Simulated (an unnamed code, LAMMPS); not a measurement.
# Glassy 64SiO2-25B2O3-6MgO-6Na2O (mol %) (124 atoms): a short ab initio trajectory, part 2 of 3

How do the atoms of glassy 64SiO2-25B2O3-6MgO-6Na2O (mol %) (124 atoms) move, and what local order do they keep?

unnamed code; Kohn-Sham DFT, LDA, PAW (set soft_2), plane waves.

The cell: 23 Si, 18 B, 2 Mg, 4 Na and 77 O. The quench rate of 50 K/ps is orders of magnitude faster than experiment. The starting topology of bonds comes from the classical model. Sampling is at Γ alone, for a cell whose shortest periodic width is 12 Å.

So far. Step 3 (Single point at the start): The r.m.s. force component of 0.72 eV/Å sets the starting point.

## (4) Dynamics at 300 K

A Langevin thermostat couples each atom to a heat bath, at the price of damped dynamics. The time step is 1.0 fs.

File input.yaml:

```yaml
crystal:
  lattice:
    - [11.6129, 0.0, 0.0]
    - [0.0, 11.6129, 0.0]
    - [0.0, 0.0, 11.6129]
  atoms:
    [... the 124 atom lines of step 3 ...]
kpoints:
  mp_grid: { grid: [1, 1, 1] }
hamiltonian:
  xc: lda
scf:
  occupations: { method: fixed }
output:
  forces: true
md:
  timestep: 1.0
  n_steps: 180
  ensemble: nvt_langevin
  temperature: 300
  initial_velocities: maxwell_boltzmann
  seed: 3562
```

Command:

```
dft run input.yaml --threads 4 --pin off --max-ram 8192MiB --backend cpu --events-out ev --progress --plain --runs-dir out
```

Output:

```text
Warning: md: disabling space-group detection — thermal motion breaks the input geometry's symmetry, so no spatial operation reduces the k-mesh or symmetrises the density; time reversal is kept, so that k and −k are solved as one point where they differ and the mesh holds both, and exact exchange and, on two spinor components, a DFT+U term hold to it where the run has them: [...]
[...]
Crystal: 124 atoms, lattice volume = 1566.109 Å³
Basis set: ecut = 420 eV, 30647 PW (Γ)
Bands: 456, of which v1, the nominal top of the filled ones, is band 332 counted from 1 (331 counted from 0)
Symmetry: 1 space group operations
k-points: 1
[...]
SCF iter   1: F=—  HF=-69239.989021 eV  |F-HF|=—  |Δ(HF+E_count)|=         —  Δρ=1.36e-2  dr2=2.65e0  ethr=1.77e-3  ⟨swp⟩=5.0  Hψ=1563  notcnv=0  defer=122
[...]
SCF iter  11: F=-69239.182642 eV  HF=-69239.182642 eV  |F-HF|=5.21e-9  |Δ(HF+E_count)|=   1.43e-8  Δρ=7.20e-7  dr2=1.07e-8  ethr=1.51e-11  ⟨swp⟩=5.0  Hψ=1337  notcnv=0
SCF 1 converged in 11 iterations: F = -69239.182642 eV  dr2 = 1.07e-8
[...]
md step     0: t =     0.00 fs  T =   297.6 K  F+E_penalty+E_count = -69239.18264177 eV  E_kin = 4.769694 eV  (11 SCF iters)
[... from here on, the SCF cycles and remarks between the steps are left out ...]
md step     1: t =     1.00 fs  T =   297.3 K  F+E_penalty+E_count = -69239.20909080 eV  E_kin = 4.765220 eV  (9 SCF iters)
md step     2: t =     2.00 fs  T =   296.0 K  F+E_penalty+E_count = -69239.22608022 eV  E_kin = 4.743824 eV  (9 SCF iters)
md step     3: t =     3.00 fs  T =   291.9 K  F+E_penalty+E_count = -69239.23660643 eV  E_kin = 4.679023 eV  (9 SCF iters)
md step     4: t =     4.00 fs  T =   288.9 K  F+E_penalty+E_count = -69239.22863387 eV  E_kin = 4.630790 eV  (8 SCF iters)
md step     5: t =     5.00 fs  T =   290.9 K  F+E_penalty+E_count = -69239.19467662 eV  E_kin = 4.663213 eV  (6 SCF iters)
md step     6: t =     6.00 fs  T =   290.4 K  F+E_penalty+E_count = -69239.14077647 eV  E_kin = 4.654774 eV  (6 SCF iters)
md step     7: t =     7.00 fs  T =   286.9 K  F+E_penalty+E_count = -69239.07019015 eV  E_kin = 4.597917 eV  (6 SCF iters)
md step     8: t =     8.00 fs  T =   282.4 K  F+E_penalty+E_count = -69238.98103455 eV  E_kin = 4.526601 eV  (6 SCF iters)
md step     9: t =     9.00 fs  T =   279.5 K  F+E_penalty+E_count = -69238.90554232 eV  E_kin = 4.479120 eV  (7 SCF iters)
md step    10: t =    10.00 fs  T =   280.0 K  F+E_penalty+E_count = -69238.86793692 eV  E_kin = 4.487266 eV  (9 SCF iters)
md step    11: t =    11.00 fs  T =   283.0 K  F+E_penalty+E_count = -69238.86496752 eV  E_kin = 4.535986 eV  (6 SCF iters)
md step    12: t =    12.00 fs  T =   289.6 K  F+E_penalty+E_count = -69238.88396192 eV  E_kin = 4.641516 eV  (7 SCF iters)
md step    13: t =    13.00 fs  T =   292.8 K  F+E_penalty+E_count = -69238.90275012 eV  E_kin = 4.693121 eV  (6 SCF iters)
md step    14: t =    14.00 fs  T =   287.4 K  F+E_penalty+E_count = -69238.89502480 eV  E_kin = 4.607107 eV  (6 SCF iters)
md step    15: t =    15.00 fs  T =   283.2 K  F+E_penalty+E_count = -69238.87015718 eV  E_kin = 4.539986 eV  (6 SCF iters)
md step    16: t =    16.00 fs  T =   280.2 K  F+E_penalty+E_count = -69238.84556450 eV  E_kin = 4.491818 eV  (6 SCF iters)
md step    17: t =    17.00 fs  T =   283.0 K  F+E_penalty+E_count = -69238.81669127 eV  E_kin = 4.536288 eV  (6 SCF iters)
md step    18: t =    18.00 fs  T =   275.2 K  F+E_penalty+E_count = -69238.79275117 eV  E_kin = 4.410904 eV  (6 SCF iters)
md step    19: t =    19.00 fs  T =   268.7 K  F+E_penalty+E_count = -69238.77571302 eV  E_kin = 4.306877 eV  (6 SCF iters)
md step    20: t =    20.00 fs  T =   270.8 K  F+E_penalty+E_count = -69238.75314911 eV  E_kin = 4.339945 eV  (9 SCF iters)
md step    21: t =    21.00 fs  T =   274.8 K  F+E_penalty+E_count = -69238.71084476 eV  E_kin = 4.404687 eV  (6 SCF iters)
md step    22: t =    22.00 fs  T =   272.5 K  F+E_penalty+E_count = -69238.64544753 eV  E_kin = 4.367145 eV  (6 SCF iters)
md step    23: t =    23.00 fs  T =   273.5 K  F+E_penalty+E_count = -69238.57048154 eV  E_kin = 4.383399 eV  (6 SCF iters)
[...]
md step   173: t =   173.00 fs  T =   350.8 K  F+E_penalty+E_count = -69241.18293583 eV  E_kin = 5.623160 eV  (6 SCF iters)
md step   174: t =   174.00 fs  T =   345.7 K  F+E_penalty+E_count = -69241.23907978 eV  E_kin = 5.541508 eV  (6 SCF iters)
md step   175: t =   175.00 fs  T =   354.7 K  F+E_penalty+E_count = -69241.28120344 eV  E_kin = 5.684797 eV  (6 SCF iters)
md step   176: t =   176.00 fs  T =   343.2 K  F+E_penalty+E_count = -69241.30183904 eV  E_kin = 5.501670 eV  (7 SCF iters)
md step   177: t =   177.00 fs  T =   345.6 K  F+E_penalty+E_count = -69241.30657994 eV  E_kin = 5.538953 eV  (6 SCF iters)
md step   178: t =   178.00 fs  T =   345.5 K  F+E_penalty+E_count = -69241.30412115 eV  E_kin = 5.538105 eV  (6 SCF iters)
md step   179: t =   179.00 fs  T =   334.5 K  F+E_penalty+E_count = -69241.29407317 eV  E_kin = 5.361181 eV  (6 SCF iters)
md step   180: t =   180.00 fs  T =   340.1 K  F+E_penalty+E_count = -69241.28340356 eV  E_kin = 5.450739 eV  (9 SCF iters)
SCF converged after 9 iterations
Free energy (F): -69241.283404 eV
[...]
Internal energy: -69241.283404 eV  (E = F + TS)
E sigma→0 (E₀):  -69241.283404 eV
Fermi energy:    2.794945 eV
[...]
--- Forces (eV/Å), atoms counted from 1 ---
  atom   1  Si     1.99261014     0.34879946     0.22813396
  atom   2  Si     0.39003910     0.46691895     1.09543848
  atom   3  Si    -1.85923116     2.98953300    -2.72152519
  atom   4  Si     1.42100005     1.40080833    -1.24222067
  atom   5  Si    -2.52084067     0.87046965     1.43376045
  atom   6  Si    -0.95165919     0.38649406    -0.08434450
  atom   7  Si    -1.38241156    -1.19210864     1.10389554
  atom   8  Si    -0.44129756    -0.04297577     2.89692717
  atom   9  Si    -0.34186615    -1.73405940    -0.52190989
  atom  10  Si     0.98839185    -0.54901267    -1.32798316
  atom  11  Si    -0.03878433    -1.01222535    -0.57929311
  atom  12  Si     1.25530119     0.00951104     0.46605753
  atom  13  Si     0.47164868    -1.61637705    -1.66866243
  atom  14  Si    -0.83486517     0.15709838     0.98352001
[...]
atom 123  O      0.53444479     0.68288528    -0.61754165
  atom 124  O     -0.38742183    -1.89249286     0.96855212
  max |Σ_I F_I| component: 1.23e-4 eV/Å
--- MD trajectory: 180 steps, t = 0.0 → 180.0 fs ---
  final state: T = 340.1 K   F+E_penalty+E_count = -69241.28340356 eV   E_kin = 5.450739 eV
```

It took 38 min on 4 threads of Arm Neoverse V2, shared host; peak memory 2.1 GiB.

The program notes that it switched symmetry off.

The trajectory, sampled:

```csv
time (fs),T (K),potential (meV/atom)
0.0,298,0.0
12.0,290,2.4
24.0,270,5.4
36.0,363,-6.5
48.0,404,-8.9
60.0,381,-6.1
72.0,398,-9.2
84.0,350,-8.3
96.0,345,-8.5
108.0,320,-8.4
120.0,356,-12.0
132.0,326,-11.5
144.0,366,-14.7
156.0,347,-13.5
168.0,341,-14.2
180.0,340,-16.9
```

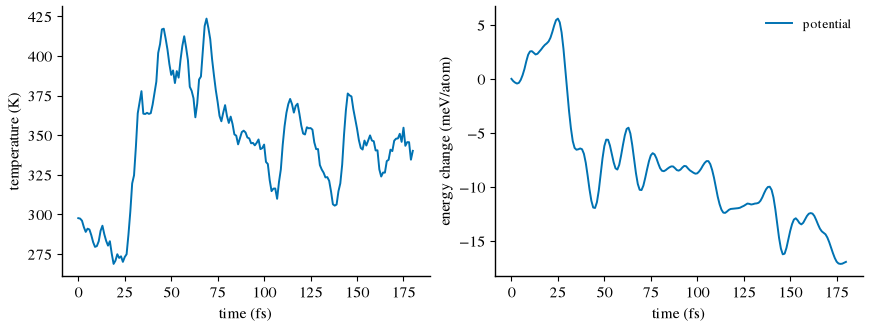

Temperature and energies against time.

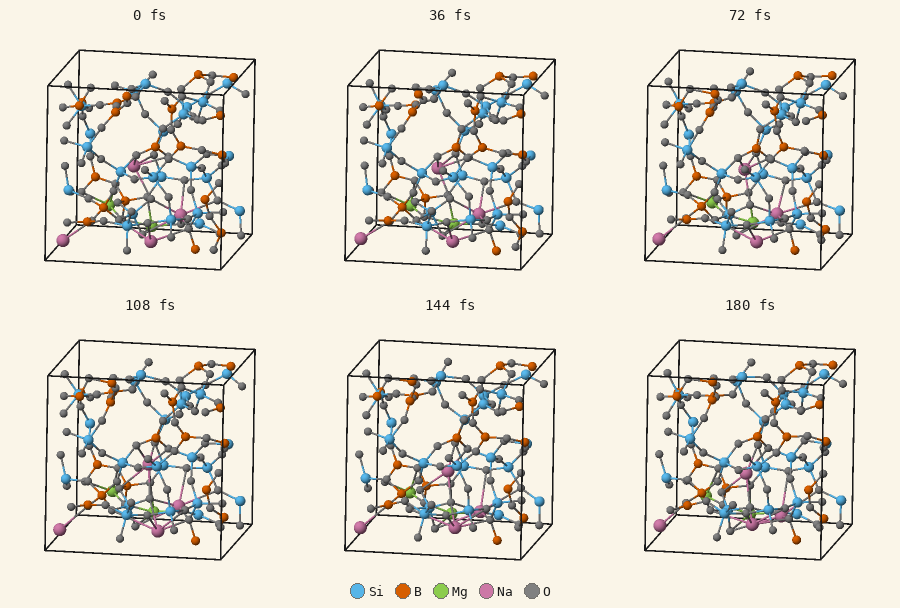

6 frames of the run.

Mean square displacement from the first frame to the last: Si 0.067 Å², B 0.17 Å², Mg 0.11 Å², Na 0.71 Å², O 0.17 Å².

The mean square displacement by time lag:

```csv
time lag (fs),B (Å²),Mg (Å²),Na (Å²),O (Å²),Si (Å²)
1.0,9.6e-5,4.4e-5,6.7e-5,5.1e-5,2.6e-5
12.0,0.00991,0.00590,0.00978,0.00627,0.00310
23.0,0.0198,0.0191,0.0356,0.0178,0.00808
34.0,0.0259,0.0357,0.0759,0.0311,0.0125
45.0,0.0304,0.0538,0.127,0.0451,0.0169
56.0,0.0390,0.0725,0.185,0.0584,0.0215
67.0,0.0508,0.0900,0.244,0.0714,0.0261
78.0,0.0619,0.104,0.299,0.0843,0.0307
90.0,0.0712,0.112,0.352,0.0976,0.0358
```

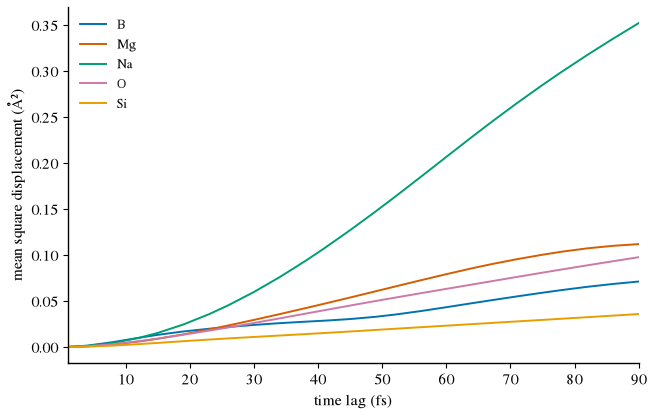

Mean square displacement, plotted against time lag.

Over the second half of 180 fs the temperature averages 342 K with swings of 17 K r.m.s. From first frame to last Na has the largest mean square displacement, 0.71 Å² at the end; the farthest move is 1.40 Å. The count of bonds goes from 175 in the first frame to 174 in the last, by one set of cutoffs: 8 pairs passed out of them and 7 came within. The run spans 0.18 ps, too short for its means to be equilibrium values.

## (5) Distances and neighbours late in the run

The g(r) is a mean over the second half; what follows it is taken at the last frame.

Bonds before and after, by the cutoffs listed below:

```csv
pair,bonds before,bonds after,mean before (Å),mean after (Å),spread before (Å),spread after (Å)
O-Si,92,92,1.637,1.630,0.014,0.038
O-B,57,58,1.410,1.404,0.031,0.074
O-Na,14,15,2.570,2.384,0.133,0.181
O-Mg,12,9,2.141,2.038,0.165,0.131
```

Density 2.35 g/cm³, 12.63 Å³ an atom.

Mean of 14 frames. Pair distribution functions g(r), in bins of 0.2 Å:

```csv
r (Å),total,O-O,O-Si,O-B,O-Na,O-Mg,Si-Si
1.20,0.06,0.00,0.00,0.32,0.00,0.00,0.00
1.40,2.17,0.00,0.00,12.04,0.00,0.00,0.00
1.60,2.92,0.00,11.86,0.99,0.00,0.00,0.00
1.80,0.12,0.00,0.34,0.00,0.00,1.91,0.00
2.00,0.09,0.00,0.00,0.01,0.42,3.43,0.00
2.20,0.21,0.26,0.00,0.01,1.34,2.56,0.00
2.40,1.04,2.31,0.00,0.03,2.15,1.12,0.00
2.60,1.47,2.96,0.06,0.28,1.27,0.33,0.00
2.80,1.08,1.64,0.08,0.41,0.98,0.67,0.92
3.00,0.70,0.66,0.38,0.71,0.82,1.11,1.72
3.20,0.94,0.65,0.69,1.13,0.84,1.04,4.09
3.40,0.80,0.56,0.88,1.33,1.09,0.53,0.12
3.60,0.96,0.53,1.22,1.69,1.21,1.28,0.23
3.80,1.11,0.67,1.91,1.31,1.11,1.93,0.59
4.00,1.10,0.82,1.74,1.02,0.81,1.55,0.90
4.20,1.09,0.92,1.54,0.96,1.31,0.62,0.93
4.40,0.95,1.01,0.87,0.76,0.83,0.92,0.93
4.60,0.98,1.25,0.58,0.72,1.47,0.73,1.34
4.80,1.00,1.35,0.63,0.76,1.10,1.16,1.17
5.00,1.10,1.40,0.76,0.89,0.96,0.86,0.73
5.20,1.05,1.18,0.79,1.08,0.85,0.61,0.98
5.40,0.99,0.93,1.00,1.06,1.18,0.98,1.12
5.60,1.00,0.84,1.03,1.27,0.93,0.89,1.44
```

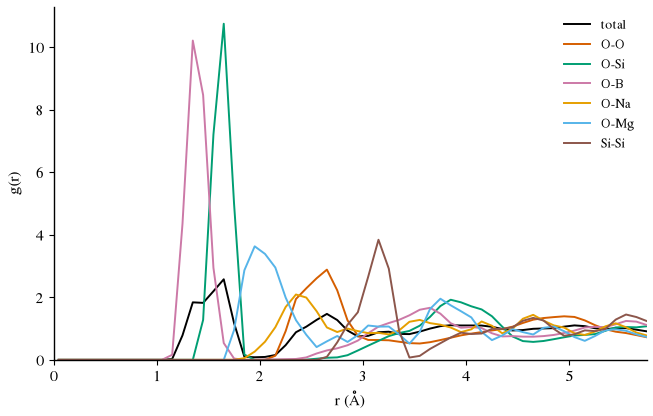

Pair distribution functions, lightly smoothed.

Bonds by pair of elements; cutoffs follow the first minimum of g(r), held within bounds set by covalent radii, and pairs that aren't listed don't count as bonded:

```csv
pair A-B,cutoff (Å),bonds,mean length (Å),spread (Å),shortest (Å),B about A,A about B
O-Si,2.08,92,1.63,0.038,1.52,1.20,4
O-B,1.83,58,1.40,0.074,1.21,0.753,3.22
O-Na,2.73,15,2.38,0.181,2.01,0.195,3.75
O-Mg,2.58,9,2.04,0.131,1.89,0.117,4.5
```

How many atoms have how many bonded neighbours:

```csv
element,mean,2,3,4,5
B,3.22,0,14,4,0
Mg,4.5,0,0,1,1
Na,3.75,0,1,3,0
O,2.26,60,14,3,0
Si,4,0,0,23,0
```

Bond angles (no mean is given where the spread exceeds 20°):

```csv
angle,count,mean (°),spread (°)
O-Si-O,138,109,5.6
O-B-O,66,116,6.5
B-O-Si,34,137,12.9
Si-O-Si,28,147,15.4
O-Na-O,21,-,-
```

Oxygen atoms by the number of network formers (Si, P, Ge, B, Al, As, Ga) bound to them:

```csv
network formers bound to O,O atoms,per cent
0,0,0
1,4,5.2
2,73,94.8
```

Network units: each former by its oxygen neighbours and how many of them bridge to another former:

```csv
former,O neighbours,bridging O,atoms
Si,4,3,2
Si,4,4,21
B,3,2,1
B,3,3,13
B,4,3,1
B,4,4,3
```

Bond length by coordination (bonds to H left out):

```csv
element,coordination,atoms,mean bond length (Å)
B,3,14,1.37
B,4,4,1.49
Mg,4,1,1.99
Mg,5,1,2.08
Na,3,1,2.29
Na,4,3,2.41
O,2,60,1.55
O,3,14,1.8
O,4,3,2.02
```

Rings of the network by King's shortest-path rule, up to 12 atoms, one path for each pair of neighbours; H, halogens, alkali and alkaline-earth atoms are left out, and the last column divides by all other atoms, bonded or not:

```csv
ring size (atoms),rings,per network atom
6,2,0.017
8,2,0.017
10,6,0.051
12,7,0.059
```

Counting bonds as in the table, 78 % of B atoms have 3, 50 % of Mg atoms have 4 and as many 5, 75 % of Na atoms have 4 and 78 % of O atoms have 2 bonded neighbours. The O-Si-O angle averages 109° with a spread of 6°. 95 % of the oxygens bridge two formers (Si and B) and 5 % are non-bridging. The commonest Si unit has 4 oxygens, 4 of them shared with other formers (21 of 23 atoms). Rings of 12 atoms are the most common (41 % of those counted); sizes run from 6 to 12, where the search stops.

(Part 2 of 3 ends here.)

[Logs are printed without paths, hosts, clocks, repeated set-up lines and the standing remarks that a program may print on its own settings, such as how far it seeks lower states.]

[Hosts, paths, dates, database ids (printed as entryN), source tags and the programs' standing remarks are cut or masked in the printed files.]
